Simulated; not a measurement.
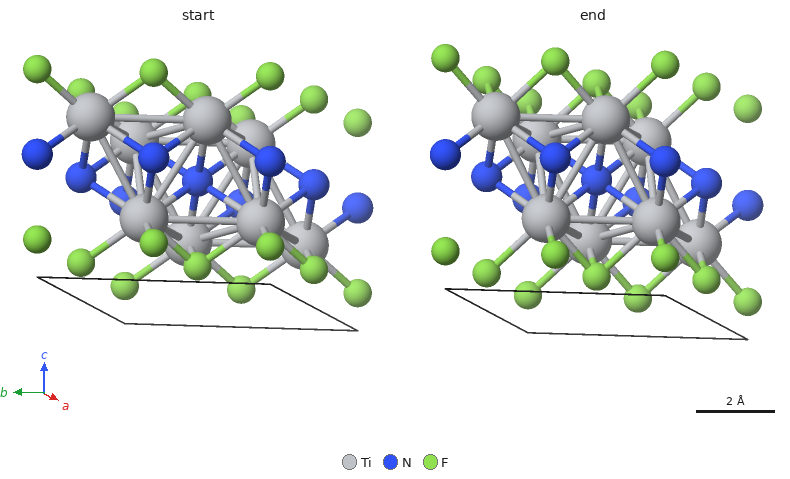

The structure of a slab of composition Ti$_{2}$NF$_{2}$ (coarse preliminary run) before (left) and after (right) a relaxation, at one scale.

The picture is a ball-and-stick view of the 2 × 2 repeat of the cell, outlined in the plane, without the vacuum, seen from a free direction.

Level of theory: DFT PBE+D3(BJ), scalar-relativistic, plane waves, PAW. (plane-wave cutoff 420 eV; k-point mesh 9 × 9 × 1; occupations gaussian; smearing width 0.1 eV; collinear spin; cell and atoms relaxed; force threshold 0.05 eV/Å; at most 80 steps)

Summarise the run.

The energy falls by 1.336 eV per cell of the calculation in 6 accepted moves (8 points after the start). The largest force component goes from 3.8 to 0.00033 eV/Å. The SCF was repeated twice at an unchanged geometry on a basis and grid sized afresh for the cell, which shifted the energy by 11.4 meV per cell of the calculation at most. The largest moves relative to the cell and the layer's centre, 0.30 Å, are those of F atoms. By element the largest moves are F 0.30 Å, Ti 0.01 Å. N stays in place. In the plane the drawn cell goes a 6.106 → 5.762 Å (−5.6 %), b 6.106 → 5.762 Å (−5.6 %). Among the contacts that change: Ti–Ti 3.053 → 2.881 Å, F–Ti 2.042 → 2.125 Å, N–Ti 2.150 → 2.076 Å, Ti–Ti 3.028 → 2.990 Å. Bond angles that change, for instance: Ti–F–Ti 96.8° → 85.4°, Ti–N–Ti 90.5° → 87.9°, Ti–N–Ti 89.5° → 92.1°. The program noted that the starting moments weren't kept. The run took roughly 2.1 core-minutes on a shared host.
